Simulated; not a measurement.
## Ligand exchange: SiH2(CH3)Cl + CBr3Cl → SiH2Cl2 + C2H3Br3

Species: SiH2(CH3)Cl ((chlorosilyl)methane), singlet; CBr3Cl (tribromochloromethane) `ClC(Br)(Br)Br`, singlet; SiH2Cl2 (dichlorosilane (DCS)) `Cl[SiH2]Cl`, singlet; C2H3Br3 `CC(Br)(Br)Br`, singlet. The partners trade CH3 for Cl: Si–CH3 and C–Cl bonds give way to Si–Cl and C–CH3.

Shapes, held fixed at every level: PBE0-D4/def2-TZVP. Programs: an electronic-structure code. The zero-point and thermal change to 298 K, harmonic and unscaled (PBE0-D4/def2-TZVP), is +6.6 kJ/mol.

```
                level                    kind  ΔH(298 K) (kJ/mol)  less CCSD(T)/def2-TZVPP
          HF/def2-SVP            Hartree–Fock              -184.5                    -24.3
 r2SCAN-D4/def2-TZVPP                meta-GGA              -155.4                     +4.8
r2SCAN0-D4/def2-TZVPP           global hybrid              -161.5                     -1.3
   wB97X-V/def2-TZVPP  range-separated hybrid              -156.3                     +3.9
    B2PLYP/def2-TZVPP           double hybrid              -156.4                     +3.8
         MP2/def2-SVP     perturbation theory              -167.2                     -7.0
       MP2/def2-TZVPP     perturbation theory              -162.1                     -1.9
   CCSD(T)/def2-TZVPP   coupled cluster or CI              -160.2                      0.0
```

The highest level, CCSD(T)/def2-TZVPP, gives ΔH(298 K) = -160.2 kJ/mol; the levels span -184.5 to -155.4. The column of differences is taken from that level and isn't an error. No measured value is set beside it here. Relativity is left out for Br. Outer-core shells of Br are correlated, in sets that cover them unevenly.

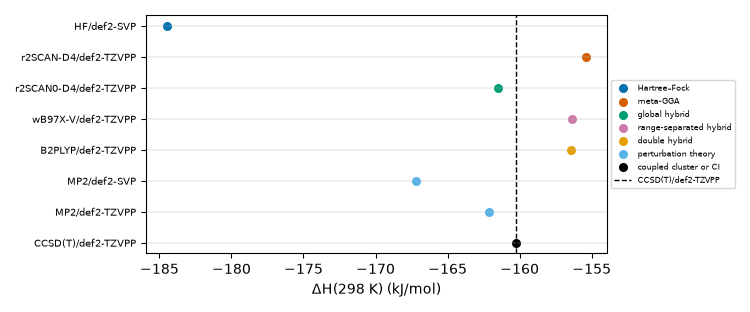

The values of the table, level by level.

Cost: 28 timed runs behind this (inputs of 5 to 8 atoms) needed 0.55 to 96 s of wall time each (median 9.8 s), on 2 threads of AMD EPYC 7R13 (where recorded), plus one NVIDIA H100 GPU for 6 of the runs. For example: CCSD(T)/def2-SVP single point (4 runs), 0.55 to 15 s each on 2 threads, plus one NVIDIA H100 GPU for 2 of the runs; PBE0-D4/def2-TZVP vibrational analysis (4 runs), 25 to 96 s each on 2 threads, plus one NVIDIA H100 GPU for 2 of the runs. This isn't a like-for-like benchmark. Some hosts and some GPUs were shared, so the times are rough. The program was a development build.
